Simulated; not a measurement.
# GaB2Sb3: what a guessed cell relaxes into

Where does this trial cell of GaB2Sb3 go when cell and atoms are let free?

Program: an electronic-structure code. Level of theory: DFT PBE, scalar-relativistic, plane waves, PAW. These are calculated values, not measurements.

**1. Starting point**

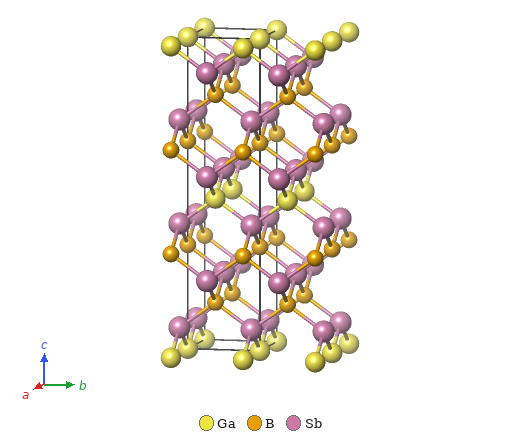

Start, viewed slightly off an axis; gallium yellow, boron amber, antimony pink. 2×2×1 cells are drawn. Atoms on the faces are drawn again on the opposite ones. The cell drawn here is the conventional one.

Structure file:

```xyz
6
Lattice="-1.9419 1.9419 8.2388 1.9419 -1.9419 8.2388 1.9419 1.9419 -8.2388" Properties=species:S:1:pos:R:3 pbc="T T T"
Ga    0.0000    0.0000    0.0000
B     0.0000    0.0000   10.9850
B     0.0000    0.0000    5.4925
Sb    0.0000    1.9419    4.1194
Sb    1.9419    0.0000    6.8656
Sb    1.9419    0.0000    1.3731
```

The start is an ordering of an alloy on its end members' structure types: elements ordered on the sites of the GaSb type, B/Ga on Ga (I-4m2, No. 119).

**2. A first look at the guess**

input.yaml reads:

```yaml
crystal:
  lattice:
    - [-1.94189466, 1.94189466, 8.23876129]
    - [1.94189466, -1.94189466, 8.23876129]
    - [1.94189466, 1.94189466, -8.23876129]
  atoms:
    - { symbol: Ga, position: [0.0, 0.0, 0.0] }
    - { symbol: B, position: [0.66666667, 0.66666667, 0.0] }
    - { symbol: B, position: [0.33333333, 0.33333333, 0.0] }
    - { symbol: Sb, position: [0.75, 0.25, 0.5] }
    - { symbol: Sb, position: [0.41666667, 0.91666667, 0.5] }
    - { symbol: Sb, position: [0.08333333, 0.58333333, 0.5] }
basis:
  ecutwfc: 420
kpoints:
  mp_grid: { grid: [6, 6, 6] }
hamiltonian:
  xc: pbe
scf:
  occupations: { method: gaussian, width: 0.1 }
  lower_state_search: "off"
output:
  forces: true
  stress: true
  eigenvalues: true
```

Started as:

```console
dft run input.yaml --threads 1 --pin off --max-ram 2560MiB --backend cpu --events-out ev --progress --plain --runs-dir out
```

The session goes on with these runs: a loose first relaxation; final relaxation.

What does the calculation give? Wanted: conventional cell; volume; energy over the elements; gap on the mesh.

As calculated:

| quantity | value |
| --- | --- |
| symmetry at the end (tolerance 0.02 Å) | space group I-4m2 (No. 119) |
| conventional cell | a = 3.918 Å, b = 3.918 Å, c = 17.029 Å, α = 90.00°, β = 90.00°, γ = 90.00° |
| volume | 21.78 Å³/atom |
| energy over the elements | +0.32 eV/atom |
| gap on the mesh | 0.19 eV |

In words: The space group I-4m2 (No. 119) is kept, and the volume per atom grows by 5.2 % from the first guess. The formation energy is positive, so the separate elements lie lower. No finished test with a distortion of lower symmetry is shown, so the end may be a saddle point. These runs have no spin-orbit coupling; with Sb it would split and shift bands.

Wall-clock times with 6 atoms in the input, where recorded: PBE single point, 4.3 s; PBE cell relaxation (2 runs), 26 s to 2.3 min each. They ran on one thread of AMD EPYC 9R45 (Zen 5). The times give a sense of scale, and aren't a controlled comparison. The hosts were shared with other jobs. The program was a development build.
